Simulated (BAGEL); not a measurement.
**One shape, several levels: singlet [B2NH4]+**

We compute a comparison of 6 runs (HF/STO-3G, HF/3-21G, B3LYP/6-31G*, B3LYP/def2-SVPD, PBE0/def2-SVPD, RI-MP2/def2-SVPD) of singlet [B2NH4]+. 

The results are computed with BAGEL 1.2.2.

3 further runs of the same task are left out: 3 set aside as unsound or not needed.

## Step 1: The molecule

The species is [B2NH4]+ (7 atoms), meant as a singlet with charge +1. SMILES of the parent species: `B[N]B`. The coordinates come from a PBE0-D4/def2-TZVP relaxation. That shape belongs to the parent species and isn't relaxed for this state.

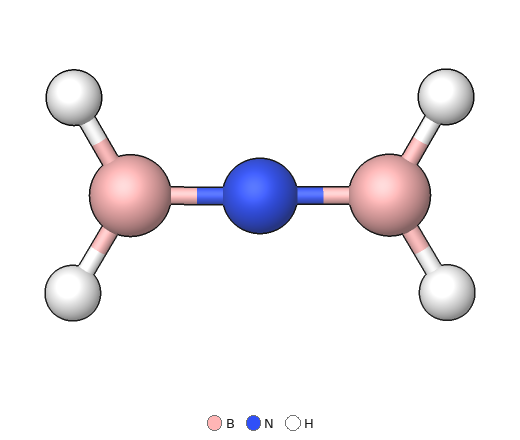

Viewed from a chosen angle; boron pink, nitrogen blue, hydrogen white.

## Step 2: A single-point energy at HF/STO-3G (density fitting with qzvpp-jkfit) (run 1)

Input file calc.json:

```json
{ "bagel": [

{
  "title": "molecule",
  "basis": "sto-3g",
  "df_basis": "qzvpp-jkfit",
  "angstrom": true,
  "geometry": [
    { "atom": "B", "xyz": [      -1.116900,       0.208400,      -0.746200 ] },
    { "atom": "N", "xyz": [       0.009000,      -0.016800,      -0.009000 ] },
    { "atom": "B", "xyz": [       1.134500,      -0.230000,       0.732300 ] },
    { "atom": "H", "xyz": [      -1.409700,      -0.541000,      -1.640600 ] },
    { "atom": "H", "xyz": [      -1.814200,       1.157300,      -0.499400 ] },
    { "atom": "H", "xyz": [       1.422300,       0.533400,       1.616700 ] },
    { "atom": "H", "xyz": [       1.836300,      -1.179100,       0.500500 ] }
  ]
},

{
  "title": "hf",
  "charge": 1
},

{
  "title": "print",
  "file": "orbitals.molden",
  "orbitals": true
}

]}
```

The run is started by

```console
BAGEL_NUM_THREADS=1 BAGEL calc.json > calc.out
```

Standard output:

```text
* using 1 threads per process

  ===============================================================
  ===============================================================

  *** Geometry ***

  { "atom" : "B", "xyz" : [     -2.110635,      0.393819,     -1.410114 ] },
  { "atom" : "N", "xyz" : [      0.017008,     -0.031747,     -0.017008 ] },
  { "atom" : "B", "xyz" : [      2.143894,     -0.434637,      1.383846 ] },
  { "atom" : "H", "xyz" : [     -2.663947,     -1.022342,     -3.100285 ] },
  { "atom" : "H", "xyz" : [     -3.428341,      2.186980,     -0.943729 ] },
  { "atom" : "H", "xyz" : [      2.687757,      1.007980,      3.055120 ] },
  { "atom" : "H", "xyz" : [      3.470104,     -2.228176,      0.945808 ] },

  Number of auxiliary basis functions:      299

  Since a DF basis is specified, we compute 2- and 3-index integrals:
    o Being stored without compression. Storage requirement is 0.001 GB

  Number of basis functions:       19
  Number of electrons      :       21

    * METHOD: MOLECULE                             0.05

  *** RHF ***

  === Nuclear Repulsion ===
    51.5036701533

      * DIIS with orbital gradients will be used.

  === RHF iteration (sto-3g) ===
      0       -104.45320429          0.01999773           0.00
      1       -104.51317900          0.00780455           0.00
      2       -104.52001351          0.00353914           0.00
      3       -104.52182142          0.00123985           0.00
      4       -104.52212452          0.00022175           0.00
      5       -104.52213502          0.00000919           0.00
      6       -104.52213503          0.00000155           0.00
      7       -104.52213503          0.00000032           0.00
      8       -104.52213503          0.00000010           0.00
      9       -104.52213503          0.00000001           0.00
    * SCF iteration converged.

    * Permanent dipole moment:
           (   -0.000082,    -0.002240,    -0.000614) a.u.

    * METHOD: HF                                   0.05

    * METHOD: PRINT                                0.00

  ===============================================================
```

It took 0.38 s on 1 thread of Intel Xeon Platinum 8488C (Sapphire Rapids), shared host; peak memory 0.08 GiB.

## Step 3: A single-point energy at HF/3-21G (density fitting with qzvpp-jkfit) (run 2)

Input file input.json:

```json
{ "bagel": [

{
  "title": "molecule",
  "basis": "3-21g",
  "df_basis": "qzvpp-jkfit",
  "angstrom": true,
  "geometry": [
    { "atom": "B", "xyz": [      -1.116900,       0.208400,      -0.746200 ] },
    { "atom": "N", "xyz": [       0.009000,      -0.016800,      -0.009000 ] },
    { "atom": "B", "xyz": [       1.134500,      -0.230000,       0.732300 ] },
    { "atom": "H", "xyz": [      -1.409700,      -0.541000,      -1.640600 ] },
    { "atom": "H", "xyz": [      -1.814200,       1.157300,      -0.499400 ] },
    { "atom": "H", "xyz": [       1.422300,       0.533400,       1.616700 ] },
    { "atom": "H", "xyz": [       1.836300,      -1.179100,       0.500500 ] }
  ]
},

{
  "title": "hf",
  "charge": 1
},

{
  "title": "print",
  "file": "orbitals.molden",
  "orbitals": true
}

]}
```

The run is started by

```console
BAGEL_NUM_THREADS=1 BAGEL input.json > input.out
```

Standard output:

```text
* using 1 threads per process

  ===============================================================
  ===============================================================

  *** Geometry ***

  { "atom" : "B", "xyz" : [     -2.110635,      0.393819,     -1.410114 ] },
  { "atom" : "N", "xyz" : [      0.017008,     -0.031747,     -0.017008 ] },
  { "atom" : "B", "xyz" : [      2.143894,     -0.434637,      1.383846 ] },
  { "atom" : "H", "xyz" : [     -2.663947,     -1.022342,     -3.100285 ] },
  { "atom" : "H", "xyz" : [     -3.428341,      2.186980,     -0.943729 ] },
  { "atom" : "H", "xyz" : [      2.687757,      1.007980,      3.055120 ] },
  { "atom" : "H", "xyz" : [      3.470104,     -2.228176,      0.945808 ] },

  Number of auxiliary basis functions:      299

  Since a DF basis is specified, we compute 2- and 3-index integrals:
    o Being stored without compression. Storage requirement is 0.003 GB

  Number of basis functions:       35
  Number of electrons      :       21

    * METHOD: MOLECULE                             0.05

  *** RHF ***

  === Nuclear Repulsion ===
    51.5036701533

      * DIIS with orbital gradients will be used.

  === RHF iteration (3-21g) ===
      0       -105.10074107          0.02678994           0.00
      1       -105.17257473          0.01656458           0.00
      2       -105.19447785          0.00522374           0.00
      3       -105.19984356          0.00163624           0.00
      4       -105.20064061          0.00030897           0.00
      5       -105.20066691          0.00003264           0.00
      6       -105.20066714          0.00000495           0.00
      7       -105.20066714          0.00000118           0.00
      8       -105.20066714          0.00000023           0.00
      9       -105.20066714          0.00000010           0.00
     10       -105.20066714          0.00000002           0.00
     11       -105.20066714          0.00000001           0.00
    * SCF iteration converged.

    * Permanent dipole moment:
           (   -0.000164,    -0.003647,    -0.000931) a.u.

    * METHOD: HF                                   0.09

    * METHOD: PRINT                                0.00

  ===============================================================
```

Run time: 0.46 s. Hardware: 1 thread of Intel Xeon Platinum 8488C (Sapphire Rapids), shared host; peak memory 0.08 GiB.

Run 3 isn't shown in full; the table further down has it.

## Step 4: The energy at B3LYP/def2-SVPD (density fitting with qzvpp-jkfit) (run 4)

Input file calc.json:

```json
{ "bagel" : [

{
  "title" : "molecule",
  "basis" : "def2-svpd.json",
  "df_basis" : "qzvpp-jkfit",
  "angstrom" : true,
  "geometry" : [
    { "atom" : "B", "xyz" : [   -1.116900,    0.208400,   -0.746200 ] },
    { "atom" : "N", "xyz" : [    0.009000,   -0.016800,   -0.009000 ] },
    { "atom" : "B", "xyz" : [    1.134500,   -0.230000,    0.732300 ] },
    { "atom" : "H", "xyz" : [   -1.409700,   -0.541000,   -1.640600 ] },
    { "atom" : "H", "xyz" : [   -1.814200,    1.157300,   -0.499400 ] },
    { "atom" : "H", "xyz" : [    1.422300,    0.533400,    1.616700 ] },
    { "atom" : "H", "xyz" : [    1.836300,   -1.179100,    0.500500 ] }
  ]
},
{
  "title" : "ks",
  "xc_func" : "b3lyp",
  "charge" : 1
},
{
  "title" : "print",
  "file" : "orbitals.molden",
  "orbitals" : true
}

]}
```

The basis set def2-SVPD is read from a file made from the Basis Set Exchange's data (not shown).

The run is started by

```console
BAGEL_NUM_THREADS=1 BAGEL calc.json > calc.out
```

Standard output:

```text
* using 1 threads per process

  ===============================================================
  ===============================================================

  *** Geometry ***

  { "atom" : "B", "xyz" : [     -2.110635,      0.393819,     -1.410114 ] },
  { "atom" : "N", "xyz" : [      0.017008,     -0.031747,     -0.017008 ] },
  { "atom" : "B", "xyz" : [      2.143894,     -0.434637,      1.383846 ] },
  { "atom" : "H", "xyz" : [     -2.663947,     -1.022342,     -3.100285 ] },
  { "atom" : "H", "xyz" : [     -3.428341,      2.186980,     -0.943729 ] },
  { "atom" : "H", "xyz" : [      2.687757,      1.007980,      3.055120 ] },
  { "atom" : "H", "xyz" : [      3.470104,     -2.228176,      0.945808 ] },

  Number of auxiliary basis functions:      299

  Since a DF basis is specified, we compute 2- and 3-index integrals:
    o Being stored without compression. Storage requirement is 0.020 GB

  Number of basis functions:       92
  Number of electrons      :       21

    * METHOD: MOLECULE                             0.10

  *** Kohn-Sham DFT ***

    * Removing 10766 points whose weight is below 1.00e-10
    * Grid points: 93576

  === Nuclear Repulsion ===
    51.5036701533

       - DIIS with orbital gradients will be used.

  === KS iteration (b3lyp / def2-svpd.json) ===
      0        -86.56973335          0.12712192           0.32
      1        -91.01900125          0.08889624           0.26
      2        -88.55570212          0.15387055           0.35
      3       -101.03232668          0.10488431           0.27
      4       -102.43859200          0.08992009           0.26
      5       -104.76844858          0.06161104           0.26
      6       -104.61756319          0.05937355           0.26
      7       -105.75564350          0.04690482           0.27
      8       -106.42620851          0.00183286           0.26
      9       -106.42737655          0.00117960           0.26
     10       -106.42798015          0.00040806           0.26
     11       -106.42804421          0.00009120           0.27
     12       -106.42804699          0.00001730           0.26
     13       -106.42804703          0.00001684           0.26
     14       -106.42804712          0.00000400           0.26
     15       -106.42804713          0.00000036           0.26
     16       -106.42804713          0.00000039           0.26
     17       -106.42804713          0.00000013           0.26
     18       -106.42804713          0.00000002           0.26
     19       -106.42804713          0.00000000           0.26
    * SCF iteration converged.

    * Permanent dipole moment:
           (    0.000258,    -0.005329,    -0.002074) a.u.

    * METHOD: KS                                   5.89

    * METHOD: PRINT                                0.01

  ===============================================================
```

Wall time 6.3 s (1 thread of Intel Xeon Platinum 8488C (Sapphire Rapids), shared host); peak memory 0.39 GiB.

Run 5 isn't shown in full; the table further down has it.

## Step 5: A single-point energy at RI-MP2/def2-SVPD (density fitting with qzvpp-jkfit) (run 6)

Input file input.json:

```json
{ "bagel" : [

{
  "title" : "molecule",
  "basis" : "def2-svpd.json",
  "df_basis" : "qzvpp-jkfit",
  "angstrom" : true,
  "geometry" : [
    { "atom" : "B", "xyz" : [   -1.116900,    0.208400,   -0.746200 ] },
    { "atom" : "N", "xyz" : [    0.009000,   -0.016800,   -0.009000 ] },
    { "atom" : "B", "xyz" : [    1.134500,   -0.230000,    0.732300 ] },
    { "atom" : "H", "xyz" : [   -1.409700,   -0.541000,   -1.640600 ] },
    { "atom" : "H", "xyz" : [   -1.814200,    1.157300,   -0.499400 ] },
    { "atom" : "H", "xyz" : [    1.422300,    0.533400,    1.616700 ] },
    { "atom" : "H", "xyz" : [    1.836300,   -1.179100,    0.500500 ] }
  ]
},
{ "title" : "hf", "charge" : 1 },
{ "title" : "mp2", "charge" : 1, "ncore" : 3 }

]}
```

The basis set def2-SVPD is read from a file made from the Basis Set Exchange's data (not shown).

The run is started by

```console
BAGEL_NUM_THREADS=1 BAGEL input.json > input.out
```

Standard output:

```text
* using 1 threads per process

  ===============================================================
  ===============================================================

  *** Geometry ***

  { "atom" : "B", "xyz" : [     -2.110635,      0.393819,     -1.410114 ] },
  { "atom" : "N", "xyz" : [      0.017008,     -0.031747,     -0.017008 ] },
  { "atom" : "B", "xyz" : [      2.143894,     -0.434637,      1.383846 ] },
  { "atom" : "H", "xyz" : [     -2.663947,     -1.022342,     -3.100285 ] },
  { "atom" : "H", "xyz" : [     -3.428341,      2.186980,     -0.943729 ] },
  { "atom" : "H", "xyz" : [      2.687757,      1.007980,      3.055120 ] },
  { "atom" : "H", "xyz" : [      3.470104,     -2.228176,      0.945808 ] },

  Number of auxiliary basis functions:      299

  Since a DF basis is specified, we compute 2- and 3-index integrals:
    o Being stored without compression. Storage requirement is 0.020 GB

  Number of basis functions:       92
  Number of electrons      :       21

    * METHOD: MOLECULE                             0.10

  *** RHF ***

  === Nuclear Repulsion ===
    51.5036701533

      * DIIS with orbital gradients will be used.

  === RHF iteration (def2-svpd.json) ===
      0       -105.56297925          0.01561831           0.02
      1       -105.65463700          0.01227222           0.02
      2       -105.70235131          0.00274119           0.02
      3       -105.71034698          0.00092852           0.02
      4       -105.71157500          0.00014226           0.02
      5       -105.71158909          0.00001260           0.02
      6       -105.71158920          0.00000185           0.02
      7       -105.71158920          0.00000042           0.02
      8       -105.71158920          0.00000009           0.02
      9       -105.71158920          0.00000003           0.02
     10       -105.71158920          0.00000001           0.02
    * SCF iteration converged.

    * Permanent dipole moment:
           (   -0.000007,    -0.002905,    -0.000940) a.u.

    * METHOD: HF                                   0.31

  *** RHF ***

  === Nuclear Repulsion ===
    51.5036701533

      * DIIS with orbital gradients will be used.

  === RHF iteration (def2-svpd.json) ===
      0       -105.71158920          0.00000001           0.02
    * SCF iteration converged.

    * Permanent dipole moment:
           (   -0.000007,    -0.002905,    -0.000940) a.u.

  === DF-MP2 calculation ===

    * freezing 3 orbitals
    * 3-index integral transformation done
    * assembly done

      MP2 correlation energy:   -0.3137207161      0.02

      MP2 total energy:       -106.0253099188

    * METHOD: MP2                                  0.07

  ===============================================================
```

It took 0.76 s on 1 thread of Intel Xeon Platinum 8488C (Sapphire Rapids), shared host; peak memory 0.08 GiB.

## Step 6: Overview of the runs

| run | level | frozen core orbitals | energy (Eh) | HOMO energy (eV) | LUMO energy (eV) | HOMO–LUMO gap (eV) | wall time |
| --- | --- | --- | --- | --- | --- | --- | --- |
| 1 | HF/STO-3G (density fitting with qzvpp-jkfit) | – | -104.522135 | -19.53 | -6.25 | 13.28 | 0.38 s |
| 2 | HF/3-21G (density fitting with qzvpp-jkfit) | – | -105.200667 | -19.90 | -7.91 | 12.00 | 0.46 s |
| 3 | B3LYP/6-31G* (density fitting with qzvpp-jkfit, spherical functions) | – | -106.505415 | -16.47 | -11.84 | 4.63 | 4.8 s |
| 4 | B3LYP/def2-SVPD (density fitting with qzvpp-jkfit) | – | -106.428047 | -16.48 | -11.89 | 4.59 | 6.3 s |
| 5 | PBE0/def2-SVPD (density fitting with qzvpp-jkfit) | – | -106.266855 | -16.64 | -11.67 | 4.97 | 6.3 s |
| 6 | RI-MP2/def2-SVPD (density fitting with qzvpp-jkfit) | 3 | -106.025310 | – | – | – | 0.76 s |

## Step 7: Outcome

| quantity | value |
| --- | --- |
| run 6: total energy | -106.02531 Eh |
| run 6: correlation energy (3 core orbitals frozen) | -313.7 mEh |

In words: Over runs 1, 2, 3, 4, 5 the HOMO–LUMO gap runs from 4.59 eV (B3LYP/def2-SVPD) to 13.28 eV (HF/STO-3G). The two ends differ in method and basis. Totals of different functionals can't be ranked against each other. In run 1 the basis is minimal, so the values are rough. All runs together took 19 s, the longest 6.3 s.
